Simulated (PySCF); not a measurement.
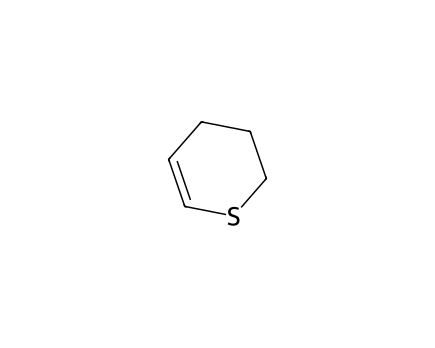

(Drawn from a calculation with PySCF.)

2D structure.

Write the SMILES.

C1=CSCCC1

Give the formula, hydrogens included.

C5H8S.

An optimisation with GFN2-xTB gave a structure of which point group?

C1.

Time and hardware: the PBE0/pcSseg-1 NMR shielding run behind this (14 atoms in its input) took 12 s on one thread (processor not recorded).
